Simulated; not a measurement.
# Phonons of ZrGaSi in the AlB2 type

Question: is the lattice of ZrGaSi in the AlB2 type stable, and if so, what are its coupling constant and resistivity?

Main program and level: unnamed code; DFT PBE, scalar-relativistic, plane waves, PAW; PAW set soft_1.

The structure was built from a prototype and need not be the compound's stable phase.

## 1. Set-up

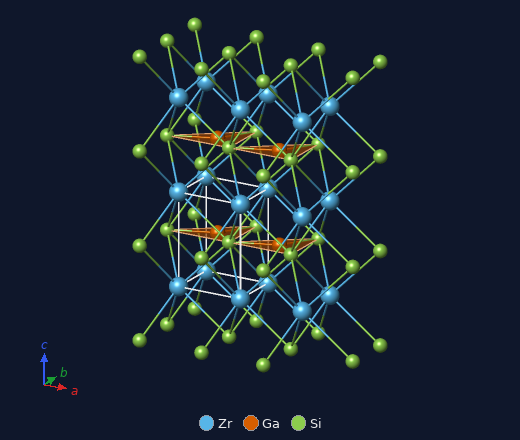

Start, viewed slightly off an axis; zirconium blue, gallium orange, silicon green. 2×1×2 cells are drawn. Some periodic images of atoms are drawn too.

## 2. Rough relaxation

The start is far from rest, so a relaxation with loose thresholds does the first part.

Contents of input.yaml:

```yaml
crystal:
  lattice:
    - [4.10377, 0.0, 0.0]
    - [-2.05188, 3.55397, 0.0]
    - [0.0, 0.0, 4.30896]
  atoms:
    - { symbol: Zr, position: [0.0, 0.0, 0.0] }
    - { symbol: Ga, position: [0.33333333, 0.66666667, 0.5] }
    - { symbol: Si, position: [0.66666667, 0.33333333, 0.5] }
kpoints:
  mp_grid: { grid: [6, 6, 6] }
hamiltonian:
  xc: pbe
  pseudopotentials: { kind: paw, paw: { folder: soft_1 } }
scf:
  occupations: { method: gaussian, width: 0.1 }
output:
  forces: true
  stress: true
  eigenvalues: true
relax:
  adjacent_minimum: "off"
  f_tol: 0.05
  max_steps: 80
  cell: { stress_tol: 0.5 }
```

Command:

```
$ dft run input.yaml --threads 4 --pin off --max-ram 12288MiB --backend cpu --events-out ev --progress --plain --runs-dir out
```

Numbers of over 12 decimals in the logs are rounded to 6 here.

Output:

```text
The last accepted step is kept in <dir> (removed where the run ends without a failure and the disk answers)
Engine: dft, aarch64-unknown-linux-gnu
Pseudopotentials: kind: paw
Pseudopotential: Zr, paw, valence charge 12, recommended cutoff 420 eV (normal), soft_1/Zr.paw
Pseudopotential: Ga, paw, valence charge 13, recommended cutoff 420 eV (normal), soft_1/Ga.paw
Pseudopotential: Si, paw, valence charge 4, recommended cutoff 420 eV (normal), soft_1/Si.paw
Functional definition: PBE
  parameter kappa = 0.804
  parameter beta = 0.066725
  exchange = pbe_x(kappa = kappa, mu = beta*pi^2/3)
  correlation = pbe_c(beta = beta)
Crystal: 3 atoms, lattice volume = 62.845 Å³
Basis set: ecut = 420 eV, 1203 PW (Γ), exchange–correlation on 60×60×60 points (8 copies of the dense FFT grid, shifted against one another)
Bands: 19, of which v1, the nominal top of the filled ones, is band 15 counted from 1 (14 counted from 0)
Symmetry: 12 space group operations
Space group: P-6m2 (ITA 187), of the structure as read, at distance tolerance 4.0e-5 Å
k-points: 28 of 216 (time reversal used)
Non-local potential: Zr, projectors of the file, l = 0: 3, l = 1: 2, l = 2: 2, l = 3: 1
Non-local potential: Ga, projectors of the file, l = 0: 2, l = 1: 2, l = 2: 3, l = 3: 1
Non-local potential: Si, projectors of the file, l = 0: 2, l = 1: 2, l = 2: 1
PAW form: soft (Blöchl's): semilocal exchange-correlation on the pseudo side does not see the compensation charge
PAW one-centre angular grid: Zr, 590 points (default); XC on 64 Gauss nodes
PAW one-centre angular grid: Ga, 590 points (default); XC on 64 Gauss nodes
PAW one-centre angular grid: Si, 110 points (default); XC on 64 Gauss nodes
Initial density: superposition of atomic densities (chi_scale 0.1, normalization cell, long waves kept (reshape's long-wave potential 0.00 eV rms))
Initial wavefunctions: pseudopotential atomic-orbital guess
Functional: x = pbe(κ = 0.804, μ = 0.219515), c = pbe(β = 0.066725)
SCF iter   1: F=—  HF=-8603.144357 eV  |F-HF|=—  |Δ(HF+E_count)|=         —  Δρ=3.15e-2  dr2=6.60e-1  ethr=3.10e-3  ⟨swp⟩=5.8  Hψ=2797  notcnv=0
preconditioner: auto → Kerker (q_TF=auto, 2.398 Å⁻¹)  [metal: Δε(μ)=0.009 eV  Ē_g=9.999 eV  σ=0.100 eV  W_gap=0.05  n_scr=20 (ndim 8)  ℏωp=21.5 eV  f_vac=0.000  D(μ)=4.20/eV (n_scr^D=52)]
SCF iter   2: F=—  HF=-8602.970190 eV  |F-HF|=—  |Δ(HF+E_count)|=   1.74e-1  Δρ=1.85e-2  dr2=1.30e-1  ethr=2.27e-3  ⟨swp⟩=2.0  Hψ=1171  notcnv=0  defer=4
SCF iter   3: F=—  HF=-8602.959987 eV  |F-HF|=—  |Δ(HF+E_count)|=   1.02e-2  Δρ=1.03e-2  dr2=5.44e-2  ethr=4.49e-4  ⟨swp⟩=2.0  Hψ=775  notcnv=0  defer=4
SCF iter   4: F=—  HF=-8602.962343 eV  |F-HF|=—  |Δ(HF+E_count)|=   2.36e-3  Δρ=1.95e-3  dr2=1.26e-3  ethr=1.87e-4  ⟨swp⟩=2.0  Hψ=944  notcnv=0  defer=4
SCF iter   5: F=—  HF=-8602.962293 eV  |F-HF|=—  |Δ(HF+E_count)|=   4.94e-5  Δρ=3.64e-4  dr2=5.83e-5  ethr=4.34e-6  ⟨swp⟩=2.6  Hψ=815  notcnv=0  defer=4
SCF iter   6: F=—  HF=-8602.962271 eV  |F-HF|=—  |Δ(HF+E_count)|=   2.25e-5  Δρ=8.92e-5  dr2=3.98e-6  ethr=2.01e-7  ⟨swp⟩=2.0  Hψ=825  notcnv=0  defer=4
SCF iter   7: F=—  HF=-8602.962273 eV  |F-HF|=—  |Δ(HF+E_count)|=   2.48e-6  Δρ=2.77e-5  dr2=4.62e-7  ethr=1.37e-8  ⟨swp⟩=2.0  Hψ=830  notcnv=0  defer=4
SCF iter   8: F=-8602.962273 eV  HF=-8602.962273 eV  |F-HF|=5.06e-9  |Δ(HF+E_count)|=   4.96e-8  Δρ=4.88e-6  dr2=1.99e-8  ethr=3.45e-10  ⟨swp⟩=5.4  Hψ=2351  notcnv=0
SCF 1 converged in 8 iterations: F = -8602.962273 eV  dr2 = 1.99e-8
  greatest PAW one-centre occupation: 0.996 electrons in one spin orbital (limit 2), on the Zr atom at site 0 (counted from 0), in its partial waves of l = 0
relax step   1: F+E_penalty+E_count = -8602.96227339 eV  Δ(F+E_penalty+E_count) = +0.000e0 eV  max|allowed force component| = 2.313e-17 eV/Å  Δτ_max = 0.0000 Å  P = -11.095 GPa  Ω = 62.845 Å³  (8 SCF iters, dr2 threshold 1.00e-7 eV, accepted)
Crystal: 3 atoms, lattice volume = 58.600 Å³
Basis set: ecut = 420 eV, 1153 PW (Γ), exchange–correlation on 60×60×60 points (8 copies of the dense FFT grid, shifted against one another)
Initial density: handed on by an earlier stage of this run
Initial wavefunctions: those handed on with the density
iter 1 solved again at ethr=3.69e-5 eV; its pass at ethr=3.10e-3 eV (dr2=1.07e-2 eV) is discarded
SCF iter   1: F=—  HF=-8603.346268 eV  |F-HF|=—  |Δ(HF+E_count)|=         —  Δρ=3.36e-3  dr2=1.12e-2  ethr=3.69e-5  ⟨swp⟩=2.1  Hψ=3508  notcnv=0
preconditioner: auto → Kerker (q_TF=auto, 2.426 Å⁻¹)  [metal: Δε(μ)=0.031 eV  Ē_g=11.303 eV  σ=0.100 eV  W_gap=0.17  n_scr=20 (ndim 8)  ℏωp=22.2 eV  f_vac=0.000  D(μ)=3.17/eV (n_scr^D=28)]
SCF iter   2: F=—  HF=-8603.344037 eV  |F-HF|=—  |Δ(HF+E_count)|=   2.23e-3  Δρ=1.97e-3  dr2=3.32e-3  ethr=3.69e-5  ⟨swp⟩=2.6  Hψ=829  notcnv=0
SCF iter   3: F=—  HF=-8603.343219 eV  |F-HF|=—  |Δ(HF+E_count)|=   8.18e-4  Δρ=8.61e-4  dr2=6.30e-4  ethr=1.15e-5  ⟨swp⟩=2.0  Hψ=778  notcnv=0
SCF iter   4: F=—  HF=-8603.342898 eV  |F-HF|=—  |Δ(HF+E_count)|=   3.21e-4  Δρ=2.54e-4  dr2=5.27e-5  ethr=2.17e-6  ⟨swp⟩=2.0  Hψ=827  notcnv=0
SCF iter   5: F=—  HF=-8603.342899 eV  |F-HF|=—  |Δ(HF+E_count)|=   8.61e-7  Δρ=8.02e-5  dr2=5.63e-6  ethr=1.82e-7  ⟨swp⟩=2.0  Hψ=815  notcnv=0
SCF iter   6: F=-8603.342898 eV  HF=-8603.342898 eV  |F-HF|=1.85e-8  |Δ(HF+E_count)|=   1.19e-6  Δρ=1.88e-5  dr2=2.26e-7  ethr=1.03e-9  ⟨swp⟩=5.2  Hψ=2942  notcnv=0
SCF 2 converged in 6 iterations: F = -8603.342898 eV  dr2 = 2.26e-7
relax step   2: F+E_penalty+E_count = -8603.34289799 eV  Δ(F+E_penalty+E_count) = -3.806e-1 eV  max|allowed force component| = 2.168e-17 eV/Å  Δτ_max = 0.0000 Å  P = -7.683 GPa  Ω = 58.600 Å³  energy of the carried Pulay correction = +4.752e-4 eV  (6 SCF iters, dr2 threshold 3.00e-7 eV, accepted)
Crystal: 3 atoms, lattice volume = 55.052 Å³
Basis set: ecut = 420 eV, 1081 PW (Γ), exchange–correlation on 60×60×60 points (8 copies of the dense FFT grid, shifted against one another)
iter 1 solved again at ethr=5.55e-5 eV; its pass at ethr=3.10e-3 eV (dr2=1.61e-2 eV) is discarded
SCF iter   1: F=—  HF=-8603.594876 eV  |F-HF|=—  |Δ(HF+E_count)|=         —  Δρ=3.85e-3  dr2=1.63e-2  ethr=5.55e-5  ⟨swp⟩=1.6  Hψ=3879  notcnv=0
preconditioner: auto → Kerker (q_TF=auto, 2.452 Å⁻¹)  [metal: Δε(μ)=0.056 eV  Ē_g=11.596 eV  σ=0.100 eV  W_gap=0.30  n_scr=20 (ndim 8)  ℏωp=22.9 eV  f_vac=0.000  D(μ)=2.94/eV (n_scr^D=20)]
SCF iter   2: F=—  HF=-8603.591596 eV  |F-HF|=—  |Δ(HF+E_count)|=   3.28e-3  Δρ=2.16e-3  dr2=4.49e-3  ethr=5.55e-5  ⟨swp⟩=2.2  Hψ=693  notcnv=0
SCF iter   3: F=—  HF=-8603.590407 eV  |F-HF|=—  |Δ(HF+E_count)|=   1.19e-3  Δρ=9.05e-4  dr2=6.56e-4  ethr=1.55e-5  ⟨swp⟩=2.0  Hψ=807  notcnv=0
SCF iter   4: F=—  HF=-8603.590038 eV  |F-HF|=—  |Δ(HF+E_count)|=   3.69e-4  Δρ=3.32e-4  dr2=8.16e-5  ethr=2.26e-6  ⟨swp⟩=2.4  Hψ=951  notcnv=0
SCF iter   5: F=—  HF=-8603.590025 eV  |F-HF|=—  |Δ(HF+E_count)|=   1.31e-5  Δρ=1.17e-4  dr2=8.94e-6  ethr=2.81e-7  ⟨swp⟩=2.0  Hψ=828  notcnv=0
SCF iter   6: F=—  HF=-8603.590023 eV  |F-HF|=—  |Δ(HF+E_count)|=   2.07e-6  Δρ=2.44e-5  dr2=3.61e-7  ethr=3.08e-8  ⟨swp⟩=2.0  Hψ=811  notcnv=0
SCF iter   7: F=-8603.590023 eV  HF=-8603.590023 eV  |F-HF|=2.24e-8  |Δ(HF+E_count)|=   7.38e-8  Δρ=7.00e-6  dr2=4.25e-8  ethr=1.03e-9  ⟨swp⟩=7.2  Hψ=2877  notcnv=0
SCF 3 converged in 7 iterations: F = -8603.590023 eV  dr2 = 4.25e-8
relax step   3: F+E_penalty+E_count = -8603.59002331 eV  Δ(F+E_penalty+E_count) = -2.471e-1 eV  max|allowed force component| = 1.523e-17 eV/Å  Δτ_max = 0.0000 Å  P = -3.486 GPa  Ω = 55.052 Å³  energy of the carried Pulay correction = +8.988e-4 eV  (7 SCF iters, dr2 threshold 3.00e-7 eV, accepted)
[...]
relax step   4: F+E_penalty+E_count = -8603.70761655 eV  Δ(F+E_penalty+E_count) = -1.176e-1 eV  max|allowed force component| = 2.467e-17 eV/Å  Δτ_max = 0.0000 Å  P = +0.245 GPa  Ω = 52.488 Å³  energy of the carried Pulay correction = +1.222e-3 eV  (6 SCF iters, dr2 threshold 3.00e-7 eV, accepted)
[...]
relax step   5: F+E_penalty+E_count = -8603.71792293 eV  Δ(F+E_penalty+E_count) = -1.031e-2 eV  max|allowed force component| = 4.433e-17 eV/Å  Δτ_max = 0.0000 Å  P = -0.369 GPa  Ω = 52.535 Å³  energy of the carried Pulay correction = +1.217e-3 eV  (6 SCF iters, dr2 threshold 3.00e-7 eV, accepted)
[...]
relax step   6: F+E_penalty+E_count = -8603.71795686 eV  Δ(F+E_penalty+E_count) = -3.394e-5 eV  max|allowed force component| = 3.277e-17 eV/Å  Δτ_max = 0.0000 Å  P = +0.500 GPa  Ω = 52.023 Å³  energy of the carried Pulay correction = +1.283e-3 eV  (6 SCF iters, dr2 threshold 3.00e-7 eV, rejected (line search))
[...]
relax step   7: F+E_penalty+E_count = -8603.71873760 eV  Δ(F+E_penalty+E_count) = -8.147e-4 eV  max|allowed force component| = 2.641e-17 eV/Å  Δτ_max = 0.0000 Å  P = -0.011 GPa  Ω = 52.314 Å³  energy of the carried Pulay correction = +1.245e-3 eV  (6 SCF iters, accepted)
Basis set: ecut = 420 eV, 1007 PW (Γ), exchange–correlation on 60×60×48 points (8 copies of the dense FFT grid, shifted against one another)
Initial wavefunctions: pseudopotential atomic-orbital guess (no wavefunctions were taken with the density)
iter 1 solved again at ethr=2.35e-8 eV; its pass at ethr=3.10e-3 eV (dr2=6.80e-6 eV) is discarded
SCF iter   1: F=—  HF=-8603.717805 eV  |F-HF|=—  |Δ(HF+E_count)|=         —  Δρ=1.65e-4  dr2=4.35e-6  ethr=2.35e-8  ⟨swp⟩=3.0  Hψ=4435  notcnv=0
preconditioner: auto → none  [metal: Δε(μ)=0.094 eV  Ē_g=11.846 eV  σ=0.100 eV  W_gap=0.49  n_scr=8 (ndim 8)  ℏωp=23.5 eV  f_vac=0.000  D(μ)=2.51/eV (n_scr^D=20)]
SCF iter   2: F=—  HF=-8603.717780 eV  |F-HF|=—  |Δ(HF+E_count)|=   2.43e-5  Δρ=1.26e-4  dr2=3.15e-6  ethr=1.50e-8  ⟨swp⟩=2.0  Hψ=672  notcnv=0
SCF iter   3: F=—  HF=-8603.717782 eV  |F-HF|=—  |Δ(HF+E_count)|=   1.41e-6  Δρ=3.36e-5  dr2=5.85e-7  ethr=1.09e-8  ⟨swp⟩=2.0  Hψ=825  notcnv=0
SCF iter   4: F=—  HF=-8603.717781 eV  |F-HF|=—  |Δ(HF+E_count)|=   6.21e-7  Δρ=4.70e-6  dr2=4.94e-9  ethr=2.02e-9  ⟨swp⟩=2.0  Hψ=832  notcnv=0
iter 5 did not close the SCF: its close was put off for the readings that it lacked (scf_convergence_deferred on its scf_iter line)
SCF iter   5: F=-8603.717781 eV  HF=-8603.717781 eV  |F-HF|=1.82e-11  |Δ(HF+E_count)|=   1.52e-9  Δρ=8.01e-7  dr2=1.45e-10  ethr=1.70e-11  ⟨swp⟩=2.6  Hψ=811  notcnv=0
SCF iter   6: F=-8603.717781 eV  HF=-8603.717781 eV  |F-HF|=0.00e0  |Δ(HF+E_count)|=  4.00e-11  Δρ=8.79e-8  dr2=3.52e-12  ethr=1.00e-12  ⟨swp⟩=2.0  Hψ=1608  notcnv=0
SCF 8 converged in 6 iterations: F = -8603.717781 eV  dr2 = 3.52e-12
relax step   8: F+E_penalty+E_count = -8603.71778112 eV  Δ(F+E_penalty+E_count) = +9.565e-4 eV  max|allowed force component| = 2.853e-17 eV/Å  Δτ_max = 0.0000 Å  P = -0.017 GPa  Ω = 52.314 Å³  stress off target by 1.02e-1 GPa  SCF on the basis re-selected at this cell (its energy is not comparable with the rows above)  (6 SCF iters)
basis re-selected at this cell: Δ(F+E_penalty+E_count) = +9.565e-4 eV, ΔP = -0.006 GPa vs the last step (what re-selecting the basis moved, of the pressure what is left beyond the Pulay correction that the steps carried, after the strain that the cell walked since its last selection, with what the two solves' SCF thresholds leave and, on support functions, any second-order correction that the steps lacked; it is no measure of the basis error at this ecutwfc). The dense FFT grid was sized anew with the basis: this SCF ran on 30×30×24 points, the steps before it on 30×30×30, so part of this shift can come from that change (see relax.cell in the input reference). [rest of the remark cut]
SCF converged after 6 iterations
Free energy (F): -8603.717781 eV
Harris-Foulkes:  -8603.717781 eV  (|F-HF|=0.00e0)
Internal energy: -8603.705233 eV  (E = F + TS)
E sigma→0 (E₀):  -8603.711507 eV
Entropy (-TS):   -0.012548 eV (-4.183 meV/atom)
Fermi energy:    13.412985 eV
--- Per-component energies (eV) ---
  E_band       = -85.321120
  E_kinetic    = 471.639494
  E_local      = -2017.337972  (includes V_loc(G=0)·N_el)
  E_nonlocal   = 3.666931
  E_hartree    = 1124.011729
  E_xc         = -276.755425
  E_vxc        = -289.709518  (∫ρ·V_xc dr)
  E_paw        = -5466.061251  (= ΣΔE_a)
  E_vpaw       = -501.603321  (= ΣTr[D̂ρ^β])
  E_aug_tail   = -0.000194  (compensation charges beyond the density's cutoff)
  E_ewald      = -2442.868547
  E_smearing   = -0.012548  (= −TS)
  E_closure    = -0.000000  (closes the sum)
  Σ components = -8603.717781   (vs F -8603.717781, Δ=0.00e0)
--- Forces (eV/Å), atoms counted from 1 ---
  atom   1  Zr    -0.00000000    -0.00000000     0.00000000
  atom   2  Ga     0.00000000     0.00000000     0.00000000
  atom   3  Si     0.00000000     0.00000000     0.00000000
  max |Σ_I F_I| component: 3.93e-17 eV/Å
--- Stress (GPa, compression-positive) ---
        0.025374       0.000000       0.000000
        0.000000       0.025374       0.000000
        0.000000       0.000000      -0.101721
  P = ⅓ Tr σ = -0.0170 GPa (-0.170 kbar)
--- Band table (eV; the first three rows and the last of 28) ---
  k-point 0: bands = [... 11 lower, 9.8300, 11.3364, 12.4720, 12.6100, 14.6102, 14.6102, 14.8982, 14.8982]
  k-point 1: bands = [... 11 lower, 10.1154, 10.1154, 12.6440, 12.9979, 12.9979, 13.3194, 16.0732, 16.0732]
  k-point 2: bands = [... 11 lower, 10.9341, 10.9341, 11.8996, 11.8996, 13.5044, 14.2531, 14.2531, 14.8594]
  k-point 27: bands = [... 11 lower, 8.8976, 9.5928, 10.3236, 14.1971, 15.2535, 15.2703, 15.9536, 16.2128]
--- Relaxed structure (7 steps of the walk, 6 accepted, 1 SCFs on fresh bases) ---
  F+E_penalty+E_count = -8603.71778112 eV   max|allowed force component| = 2.853e-17 eV/Å   (the final SCF, on the basis selected at the relaxed cell)
  cell:  # Å, volume = 52.3136 Å³
    - [4.103798, -2.886770519547181e-6, 0.0]
    - [-2.051896, 3.553995, 0.0]
    - [0.0, 0.0, 3.586843]
  atoms:
    - { symbol: Zr, position: [0, 0, 0.0] }
    - { symbol: Ga, position: [0.333333, 0.666667, 0.500000] }
    - { symbol: Si, position: [0.666667, 0.333333, 0.500000] }
```

Run time: 7.9 s. Hardware: 4 threads of Arm Neoverse V2, shared host; peak memory 0.39 GiB; 28 s of CPU time.

The steps of the relaxation:

```tsv
step	energy less that of the first step (eV)	largest force component (eV/Å)	pressure (GPa)	volume (Å³)
1	0.0000	0.0000	-11.10	62.84
2	-0.3806	0.0000	-7.68	58.60
3	-0.6278	0.0000	-3.49	55.05
4	-0.7453	0.0000	0.24	52.49
5	-0.7557	0.0000	-0.37	52.53
6	-0.7557	0.0000	0.50	52.02
7	-0.7565	0.0000	-0.01	52.31
8*	-0.7555	0.0000	-0.02	52.31
```

Relaxation steps marked * repeat the geometry before them on a plane-wave basis chosen anew for their cell, so energy and pressure can jump there. Relaxation step 6 was tried and not accepted.

Forces are held to the 12 operations that the run works with; a distortion that breaks them can't arise in this run.

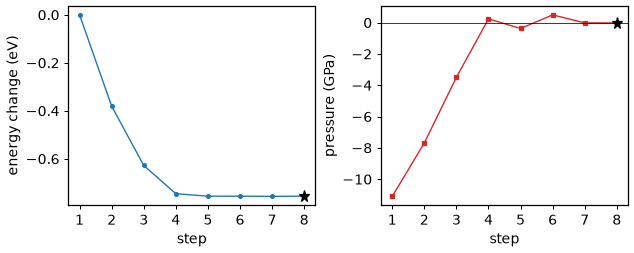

Energy and pressure along the relaxation. Stars mark steps on a basis chosen anew.

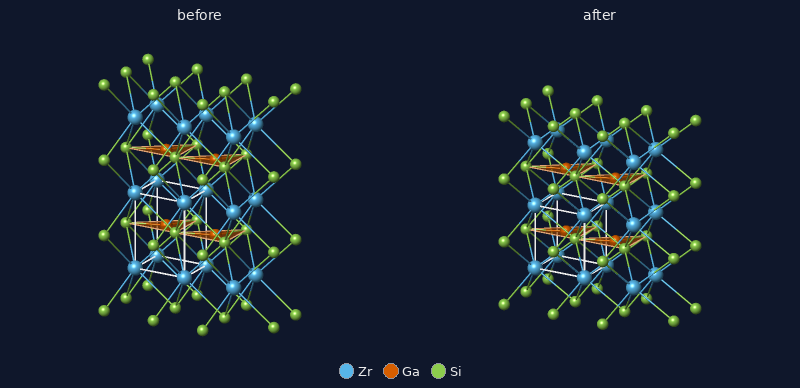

The structure before and after the relaxation, drawn at the same scale.

```tsv
cell as run	before	after	change
a (Å)	4.104	4.104	+0.0 %
b (Å)	4.104	4.104	+0.0 %
c (Å)	4.309	3.587	-16.8 %
volume (Å³/atom)	20.95	17.44	-16.8 %
```

Final coordinates:

```xyz
3
Lattice="4.1038 0.0000 0.0000 -2.0519 3.5540 0.0000 0.0000 0.0000 3.5868" Properties=species:S:1:pos:R:3 pbc="T T T"
Zr    0.0000    0.0000    0.0000
Ga    0.0000    2.3693    1.7934
Si    2.0519    1.1847    1.7934
```

Numbers from this step:

| Item | Value |
| --- | --- |
| pressure | -0.01699 GPa |
| volume per atom | 17.44 Å³/atom |
| metallic on mesh | yes |
| gap on the k-mesh | 0 eV |

The largest force is now zero by symmetry and the largest stress component 0.10 GPa.

## 3. Relaxation

Lattice constant and positions set the bands and the force constants, so the cell is relaxed first.

input.yaml, the sections that differ from step 2:

```yaml
crystal:
  lattice:
    - [4.1037977934, -2.8868e-06, 0.0]
    - [-2.0518963967, 3.5539945845, 0.0]
    - [0.0, 0.0, 3.586843045]
  atoms:
    - { symbol: Zr, position: [0.0, 0.0, 0.0] }
    - { symbol: Ga, position: [0.3333333333, 0.6666666667, 0.5] }
    - { symbol: Si, position: [0.6666666667, 0.3333333333, 0.5] }
kpoints:
  mp_grid: { grid: [9, 9, 8] }
relax:
  adjacent_minimum: "off"
  f_tol: 0.005
  max_steps: 80
  cell: { stress_tol: 0.05 }
# hamiltonian, scf, output: as in step 2
```

Output:

```text
[the first part of the log is left out]
  E_vxc        = -289.734552  (∫ρ·V_xc dr)
  E_paw        = -5466.242419  (= ΣΔE_a)
  E_vpaw       = -501.926096  (= ΣTr[D̂ρ^β])
  E_aug_tail   = -0.000181  (compensation charges beyond the density's cutoff)
  E_ewald      = -2443.778822
  E_smearing   = -0.011224  (= −TS)
  E_closure    = -0.000000  (closes the sum)
  Σ components = -8603.710284   (vs F -8603.710284, Δ=0.00e0)
[...]
--- Stress (GPa, compression-positive) ---
        0.000023      -0.000000       0.000000
       -0.000000       0.000023       0.000000
        0.000000       0.000000      -0.000019
  P = ⅓ Tr σ = 0.0000 GPa (0.000 kbar)
--- Band table (eV; the first three rows and the last of 60) ---
[...]
--- Relaxed structure (4 steps of the walk, 4 accepted, 1 SCFs on fresh bases) ---
[...]
cell:  # Å, volume = 52.2472 Å³
    - [4.097162, -2.8821074650173754e-6, 0.0]
    - [-2.048578, 3.548247, 0.0]
    - [0.0, 0.0, 3.593905]
  atoms:
    - { symbol: Zr, position: [0, 0, 0.0] }
    - { symbol: Ga, position: [0.333333, 0.666667, 0.5] }
    - { symbol: Si, position: [0.666667, 0.333333, 0.5] }
```

Elapsed: 7.7 s, on 4 threads; peak memory 0.42 GiB; 28 s of CPU time.

Relaxation path:

```tsv
step	energy less that of the first step (eV)	largest force component (eV/Å)	pressure (GPa)	volume (Å³)
1	0.0000	0.0000	-0.18	52.31
2	-0.0002	0.0000	-0.15	52.32
3	-0.0002	0.0000	0.05	52.22
4	-0.0002	0.0000	0.00	52.25
5	-0.0002	0.0000	0.00	52.25
```

The log counts 1 steps on a newly chosen plane-wave basis, not all of them marked here; energy and pressure can jump at such steps.

```tsv
conventional cell, symmetrised	before	after	change
a (Å)	4.104	4.097	-0.2 %
b (Å)	4.104	4.097	-0.2 %
c (Å)	3.587	3.594	+0.2 %
volume (Å³/atom)	17.44	17.42	-0.1 %
```

The relaxed structure:

```xyz
3
Lattice="4.0972 0.0000 0.0000 -2.0486 3.5482 0.0000 0.0000 0.0000 3.5939" Properties=species:S:1:pos:R:3 pbc="T T T"
Zr    0.0000    0.0000    0.0000
Ga    0.0000    2.3655    1.7970
Si    2.0486    1.1827    1.7970
```

Numbers from this step:

```yaml
pressure: 9.20e-6 GPa
volume_per_atom: 17.42 Å³/atom
```

The largest force is now zero by symmetry and the largest stress component 2.3e-5 GPa.

[end of part 1 of 3]

[Logs are printed without paths, hosts, clocks, repeated set-up lines and the standing remarks that a program may print on its own settings, such as how far it seeks lower states.]

[Hosts, paths, dates, database ids (printed as entryN), source tags and the programs' standing remarks are cut or masked in the printed files.]
